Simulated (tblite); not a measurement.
**Run report: C6H11AlOS, geometry relaxation**

The run: geometry relaxation of C6H11AlOS. Method and program: GFN2-xTB geometry optimisation, gas phase (tblite 0.8.0).

It belongs to a series of runs on one base structure; here: C-C bond made double.

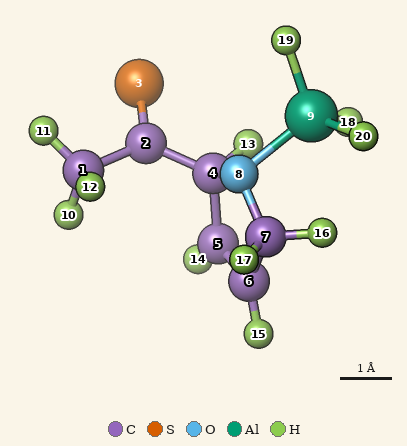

Fig. 1: The starting structure (ball-and-stick view, seen at a tilt; atoms are numbered from 1 in the order of the input). Sticks mark near contacts. Bond lengths as drawn: Al–H 1.59 to 1.61 Å, Al–O 1.85 Å, C–C 1.33 to 1.50 Å, C–H 1.08 to 1.14 Å, C–O 1.36 to 1.39 Å and C–S 1.45 Å.

Input
```
{"job": {"kind": "relax", "xc": "GFN2-xTB", "basis": "xTB"}, "charge": 0, "multiplicity": 1}
C      2.488000     0.183400    -0.955700
C      1.525200     0.883400    -0.059800
S      1.898600     2.212100     0.384700
C      0.260300     0.321100     0.429100
C      0.415300    -0.935800     1.225400
C     -0.461300    -1.832000     0.769400
C     -1.227000    -1.194700    -0.336400
O     -0.678900     0.067100    -0.525300
Al    -2.060500     1.256300    -0.221700
H      3.016300    -0.567400    -0.337500
H      3.204800     0.934800    -1.376000
H      1.993200    -0.344800    -1.793500
H     -0.169700     1.060400     1.182000
H      1.150200    -1.054600     2.021400
H     -0.540200    -2.821000     1.188700
H     -2.319600    -1.099000    -0.048500
H     -1.141900    -1.848700    -1.242300
H     -2.216800     1.459900     1.371400
H     -1.723700     2.667400    -0.888800
H     -3.417600     0.662700    -0.789700
```

The first line tells a small driver script what to run in tblite; the rest is the geometry in Å.

Command:
```bash
OMP_NUM_THREADS=1 python <driver script> task.json out
```

The program's output
```
step      E/eV     max force
  0    -727.99737   12.658
  1    -728.76926    6.521
  2    -729.24096    3.755
  3    -729.44906    2.928
  4    -729.55890    0.929
  5    -729.61770    0.506
  6    -729.67506    0.420
  7    -729.68852    0.349
  8    -729.70942    0.309
  9    -729.72284    0.295
 10    -729.73485    0.231
 11    -729.74410    0.220
 12    -729.75564    0.296
 13    -729.76780    0.330
 14    -729.77934    0.240
 15    -729.78982    0.212
 16    -729.80089    0.256
 17    -729.81326    0.313
 18    -729.82704    0.271
 19    -729.84242    0.324
 20    -729.85957    0.289
 21    -729.87706    0.401
 22    -729.89092    0.312
 23    -729.90017    0.232
 24    -729.90756    0.206
 25    -729.91497    0.235
 26    -729.92316    0.245
 27    -729.93270    0.237
 28    -729.94360    0.308
 29    -729.95434    0.269
 30    -729.96238    0.210
 31    -729.96735    0.148
 32    -729.97080    0.117
 33    -729.97367    0.158
 34    -729.97609    0.122
 35    -729.97835    0.110
 36    -729.98070    0.109
 37    -729.98256    0.106
 38    -729.98429    0.092
 39    -729.98572    0.081
 40    -729.98681    0.063
 41    -729.98768    0.074
 42    -729.98841    0.064
 43    -729.98905    0.059
 44    -729.98965    0.063
 45    -729.99024    0.074
 46    -729.99091    0.072
 47    -729.99169    0.066
 48    -729.99248    0.077
 49    -729.99321    0.080
 50    -729.99389    0.081
 51    -729.99474    0.090
 52    -729.99607    0.106
 53    -729.99814    0.113
 54    -730.00081    0.132
 55    -730.00378    0.132
 56    -730.00792    0.171
 57    -730.01389    0.229
 58    -730.02116    0.250
 59    -730.02954    0.236
 60    -730.03852    0.189
 61    -730.04642    0.296
 62    -730.02997    0.592
 63    -730.05620    0.254
 64    -730.05924    0.126
 65    -730.06193    0.145
 66    -730.06599    0.234
 67    -730.06936    0.206
 68    -730.07446    0.144
 69    -730.07812    0.416
 70    -730.08381    0.150
 71    -730.08704    0.138
 72    -730.08986    0.154
 73    -730.09149    0.108
 74    -730.09376    0.109
 75    -730.09645    0.120
 76    -730.09910    0.121
 77    -730.10212    0.121
 78    -730.10391    0.301
 79    -730.10717    0.142
 80    -730.10902    0.088
 81    -730.11119    0.106
 82    -730.11221    0.093
 83    -730.11401    0.067
 84    -730.11503    0.056
 85    -730.11569    0.054
 86    -730.11634    0.059
 87    -730.11706    0.062
 88    -730.11778    0.056
 89    -730.11844    0.057
 90    -730.11916    0.067
 91    -730.11989    0.054
 92    -730.12054    0.049
 93    -730.12123    0.063
 94    -730.12207    0.072
 95    -730.12293    0.075
 96    -730.12374    0.068
 97    -730.12446    0.060
 98    -730.12513    0.061
 99    -730.12574    0.058
100    -730.12628    0.059
101    -730.12678    0.057
102    -730.12733    0.045
103    -730.12783    0.045
104    -730.12822    0.051
105    -730.12849    0.035
106    -730.12873    0.032
107    -730.12900    0.039
108    -730.12927    0.036
109    -730.12953    0.036
110    -730.12978    0.031
111    -730.13002    0.035
112    -730.13026    0.031
113    -730.13046    0.033
114    -730.13062    0.034
115    -730.13076    0.032
116    -730.13089    0.023
117    -730.13098    0.019
118    -730.13103    0.014
119    -730.13106    0.015
120    -730.13110    0.015
121    -730.13114    0.013
122    -730.13117    0.010
123    -730.13118    0.008
```

Trajectory as extended XYZ (Å, eV, eV/Å), 5 of the 124 frames kept, from step=0 to step=123
```
20
Properties=species:S:1:pos:R:3:forces:R:3 step=0 energy=-727.99737
C     2.4880    0.1834   -0.9557    0.1480  -1.0080  -0.8460
C     1.5252    0.8834   -0.0598   -1.4780  -8.6020  -3.9530
S     1.8986    2.2121    0.3847    3.1210  11.5820   4.0410
C     0.2603    0.3211    0.4291    0.2950   0.0050   2.8070
C     0.4153   -0.9358    1.2254    0.0310  -0.9390  -0.0620
C    -0.4613   -1.8320    0.7694    1.0330   0.6210   0.8860
C    -1.2270   -1.1947   -0.3364   -1.3520  -2.4280  -0.1130
O    -0.6789    0.0671   -0.5253   -0.8180  -0.0850  -1.5000
Al   -2.0605    1.2563   -0.2217   -2.0160   2.1820   0.2140
H     3.0163   -0.5674   -0.3375   -0.0200   0.2660  -0.4850
H     3.2048    0.9348   -1.3760   -0.5490  -0.8280   0.4600
H     1.9932   -0.3448   -1.7935    0.2410   0.1500   0.3890
H    -0.1697    1.0604    1.1820    0.3400  -0.0200  -0.5230
H     1.1502   -1.0546    2.0214   -0.3890   0.1360  -0.3790
H    -0.5402   -2.8210    1.1887   -0.3960   0.0500  -0.3800
H    -2.3196   -1.0990   -0.0485    0.6520  -0.2010  -0.3870
H    -1.1419   -1.8487   -1.2423   -0.1880   0.5840   0.1500
H    -2.2168    1.4599    1.3714    0.3710  -0.4920  -0.0990
H    -1.7237    2.6674   -0.8888    0.5530  -0.5680  -0.0540
H    -3.4176    0.6627   -0.7897    0.4220  -0.4050  -0.1660
20
Properties=species:S:1:pos:R:3:forces:R:3 step=31 energy=-729.96735
C     2.1463    0.0510   -0.9717    0.0280   0.0020  -0.0430
C     1.4579    0.9806   -0.0373    0.0710  -0.0380   0.0230
S     1.9978    2.4758    0.2565   -0.0530  -0.0560   0.0410
C     0.2466    0.4307    0.6932    0.0480   0.0240  -0.0190
C     0.5267   -0.9077    1.3164   -0.0780   0.0780   0.0790
C    -0.2209   -1.8387    0.7508    0.1070   0.0050   0.0700
C    -1.0749   -1.2400   -0.3115    0.0100  -0.0450   0.0140
O    -0.8390    0.1594   -0.2081    0.0250   0.0520   0.0320
Al   -2.1914    1.4707   -0.2316   -0.0530  -0.0310   0.0310
H     2.5990   -0.7702   -0.4111   -0.0800  -0.0210  -0.0120
H     2.9350    0.5649   -1.5116    0.0090   0.0750  -0.0440
H     1.4384   -0.3731   -1.6822   -0.0030  -0.0270  -0.0100
H    -0.0988    1.1822    1.4185   -0.0010  -0.0310  -0.0440
H     1.2487   -1.0218    2.1023   -0.0020   0.0050   0.0120
H    -0.2311   -2.8902    0.9541   -0.0050  -0.0870   0.0720
H    -2.1416   -1.4097   -0.1616   -0.0830  -0.0970  -0.0240
H    -0.7894   -1.6210   -1.2997   -0.0390   0.0780  -0.1190
H    -2.6192    1.4476    1.2980    0.0690   0.0340  -0.0360
H    -1.2402    2.6093   -0.7432   -0.0500   0.0640   0.0060
H    -3.1548    0.7108   -1.2233    0.0800   0.0170  -0.0280
20
Properties=species:S:1:pos:R:3:forces:R:3 step=62 energy=-730.02997
C     1.9398    0.2105   -1.1930    0.2190  -0.1080  -0.1060
C     1.5098    0.8844    0.0448   -0.1640   0.0380   0.0540
S     2.3115    2.1110    0.7042    0.4030   0.3690   0.2240
C     0.2493    0.4103    0.7186   -0.1410   0.0110  -0.0270
C     0.4452   -0.8497    1.5027   -0.1110  -0.2320   0.0070
C    -0.2463   -1.8345    0.9565    0.1650   0.0810  -0.1120
C    -0.9311   -1.3429   -0.2762   -0.1530   0.0110  -0.0060
O    -0.7819    0.0754   -0.2094   -0.0160  -0.2020  -0.0360
Al   -2.0983    1.4163   -0.3236    0.1850   0.2000   0.2060
H     2.1870   -0.8270   -1.0104    0.1150  -0.3450   0.2010
H     2.8048    0.6955   -1.6315    0.0560   0.1210   0.0260
H     1.1327    0.2029   -1.9038   -0.4060   0.1340  -0.4100
H    -0.1354    1.2149    1.3519   -0.0180   0.1660   0.0830
H     1.0523   -0.9087    2.3777    0.1590   0.1320   0.1880
H    -0.3080   -2.8475    1.2954   -0.0270  -0.1260  -0.0140
H    -1.9974   -1.5635   -0.2920   -0.1090  -0.0590  -0.0700
H    -0.4664   -1.7471   -1.1888   -0.0370   0.0470   0.0360
H    -2.5759    1.4774    1.1906    0.0190  -0.0370  -0.0600
H    -1.1087    2.5758   -0.7688   -0.0670  -0.1240  -0.0350
H    -2.9881    0.6572   -1.3480   -0.0700  -0.0800  -0.1490
20
Properties=species:S:1:pos:R:3:forces:R:3 step=92 energy=-730.12054
C     1.7615    0.4810   -1.3312   -0.0050   0.0130   0.0130
C     1.5683    0.7408    0.1161   -0.0100  -0.0460   0.0090
S     2.7344    1.3372    1.0702    0.0140   0.0180  -0.0080
C     0.2295    0.3939    0.7277    0.0080  -0.0210   0.0140
C     0.3690   -0.7875    1.6479    0.0320  -0.0030  -0.0080
C    -0.2342   -1.8368    1.1172   -0.0190   0.0050   0.0230
C    -0.8782   -1.4520   -0.1797    0.0010   0.0040   0.0320
O    -0.7507   -0.0331   -0.2151    0.0280   0.0200  -0.0090
Al   -1.9982    1.3383   -0.4662   -0.0150   0.0280   0.0220
H     1.7019   -0.5877   -1.5432   -0.0190  -0.0150   0.0300
H     2.7316    0.8458   -1.6577   -0.0090   0.0380   0.0090
H     0.9647    0.9722   -1.8927   -0.0050   0.0240  -0.0430
H    -0.1734    1.2803    1.2423    0.0330  -0.0120  -0.0090
H     0.9331   -0.7156    2.5580   -0.0050  -0.0480  -0.0080
H    -0.2841   -2.8359    1.5078   -0.0180   0.0280   0.0000
H    -1.9404   -1.6988   -0.2384    0.0030  -0.0220   0.0160
H    -0.3646   -1.9101   -1.0363    0.0020   0.0090  -0.0250
H    -2.4952    1.4984    1.0329   -0.0120   0.0210  -0.0330
H    -0.9750    2.4237   -0.9857   -0.0060  -0.0100  -0.0010
H    -2.9050    0.5565   -1.4768    0.0020  -0.0290  -0.0220
20
Properties=species:S:1:pos:R:3:forces:R:3 step=123 energy=-730.13118
C     1.7243    0.5528   -1.3356    0.0040   0.0020  -0.0010
C     1.5936    0.7178    0.1309    0.0000   0.0050  -0.0040
S     2.8056    1.2412    1.0716   -0.0060  -0.0030  -0.0040
C     0.2666    0.3695    0.7687    0.0040   0.0000   0.0010
C     0.4070   -0.8280    1.6684   -0.0020  -0.0030   0.0000
C    -0.2403   -1.8542    1.1456    0.0010  -0.0030   0.0000
C    -0.9028   -1.4438   -0.1318   -0.0010   0.0000   0.0010
O    -0.7375   -0.0273   -0.1635    0.0000   0.0030   0.0030
Al   -1.9856    1.3169   -0.5411   -0.0010  -0.0050   0.0020
H     1.6142   -0.4965   -1.6136    0.0000  -0.0060   0.0020
H     2.6940    0.9102   -1.6716    0.0000   0.0040   0.0000
H     0.9271    1.1085   -1.8359    0.0000   0.0040  -0.0020
H    -0.1094    1.2543    1.3030    0.0030   0.0010   0.0020
H     0.9981   -0.7915    2.5629   -0.0040   0.0010   0.0010
H    -0.3119   -2.8532    1.5310    0.0040   0.0010   0.0020
H    -1.9713   -1.6665   -0.1660   -0.0040   0.0020   0.0050
H    -0.4221   -1.9065   -1.0053    0.0000  -0.0040  -0.0010
H    -2.5665    1.5679    0.9079    0.0000  -0.0050  -0.0030
H    -0.9726    2.3991   -1.0796    0.0020   0.0020   0.0020
H    -2.8156    0.4401   -1.5490    0.0000   0.0060  -0.0050
```

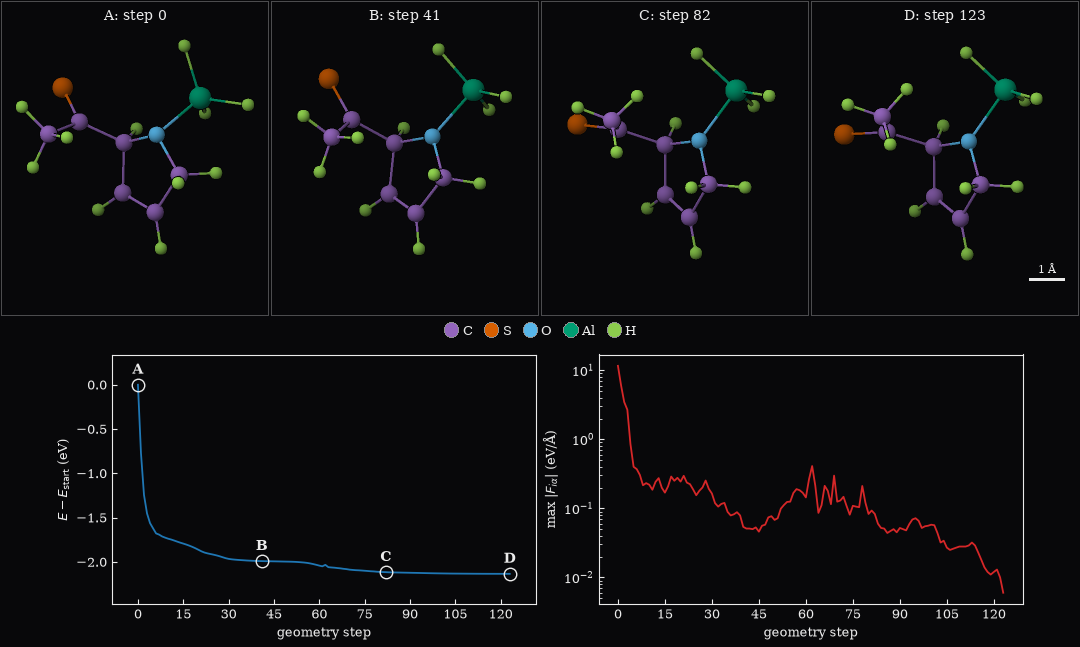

Fig. 2: Frames of the relaxation (ball-and-stick view, seen at a tilt) above the curves, on which the letters mark them (steps are counted from 0).

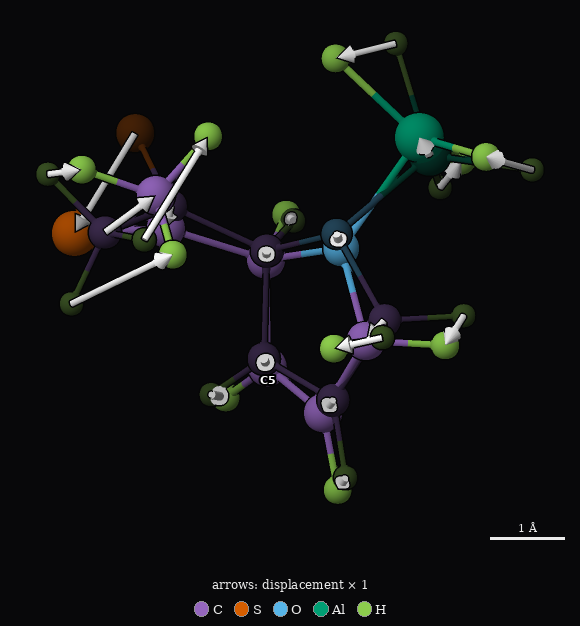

Fig. 3: Start (faint) and end (solid) with the displacements as white arrows, at true length (ball-and-stick view, seen at a tilt). The two geometries are laid on each other by the best rigid fit. The energy falls by 2.134 eV in 123 geometry steps. The largest force component goes from 12 to 0.006 eV/Å. The atom that moves furthest after the best rigid fit is H10 (1.89 Å). Largest moves by element: H 1.89 Å, S 1.62 Å, C 0.88 Å, Al 0.37 Å, O 0.36 Å. Among the contacts that change: C2–S3 1.450 → 1.621 Å, C4–O8 1.363 → 1.426 Å, C2–C4 1.468 → 1.513 Å, C7–H16 1.134 → 1.092 Å. Among the angles that change: C7–O8–Al9 105.5° → 129.8°, O8–Al9–H20 109.9° → 94.6°, O8–Al9–H19 110.0° → 97.7°. (Atoms are counted from 1 in the order of the input.)

Key numbers

- outcome: converged
- total energy: −730.1312 eV
- hardware: 1 CPU thread, shared host
- wall time: 1.3 s
- peak memory: 0.17 GiB

Hardware used: one thread of Arm Neoverse V1. The machine was shared with other jobs.
